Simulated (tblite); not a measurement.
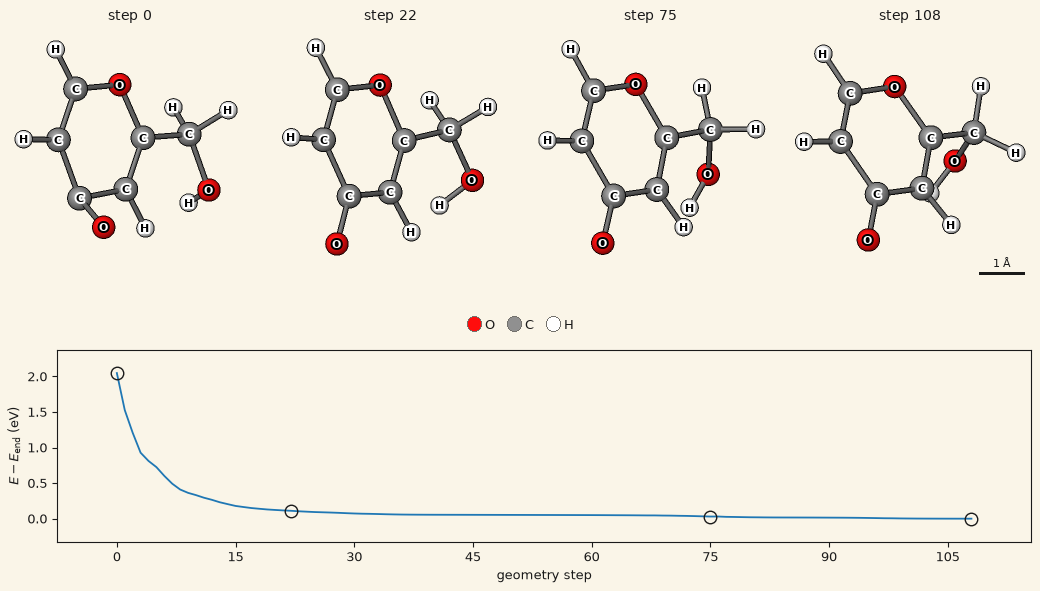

Frames of a relaxation of C6H6O3 (charge −1, multiplicity 2), marked on the history of the run. A ball-and-stick model, seen from a free direction.

All numbers below come from tblite, GFN2-xTB geometry optimisation, gas phase. 

> What happens along the run?

The energy falls by 2.048 eV in 108 geometry steps. The atom that moves furthest after the best rigid fit is an O atom (1.30 Å). By element the largest moves are O 1.30 Å, H 1.01 Å, C 0.52 Å. Among the contacts that change: C–O 1.393 → 1.270 Å, C–C 1.489 → 1.417 Å, C–C 1.313 → 1.378 Å, C–O 1.395 → 1.451 Å. Bond angles that change, for instance: O–C–C 109.7° → 125.2°, O–C–C 108.9° → 122.8°, O–C–H 120.6° → 110.1°. Among other motions, torsion angles change about C–O by about 125°, C–C by about 75°. From step 0 to 22: an O atom moves most (0.77 Å), energy −1.937 eV. From step 22 to 75: an O atom moves most (0.67 Å), energy −0.081 eV. From step 75 to 108: an H atom moves most (0.62 Å), energy −0.030 eV.

```tsv
step	E − E(0), eV
0	0.0000
1	-0.5207
2	-0.8398
3	-1.1202
4	-1.2361
5	-1.3232
6	-1.4468
7	-1.5563
8	-1.6381
9	-1.6850
10	-1.7168
15	-1.8691
20	-1.9254
25	-1.9550
31	-1.9783
36	-1.9901
41	-1.9932
46	-1.9943
51	-1.9955
56	-1.9968
62	-1.9990
67	-2.0024
72	-2.0092
77	-2.0225
82	-2.0304
87	-2.0322
93	-2.0354
98	-2.0430
103	-2.0475
108	-2.0482
```

The GFN2-xTB geometry optimisation behind this (15 atoms in its input) took 0.69 s of wall time on one thread of Arm Neoverse V1, with a peak memory of 0.17 GiB. The host was shared, so the time is rough.
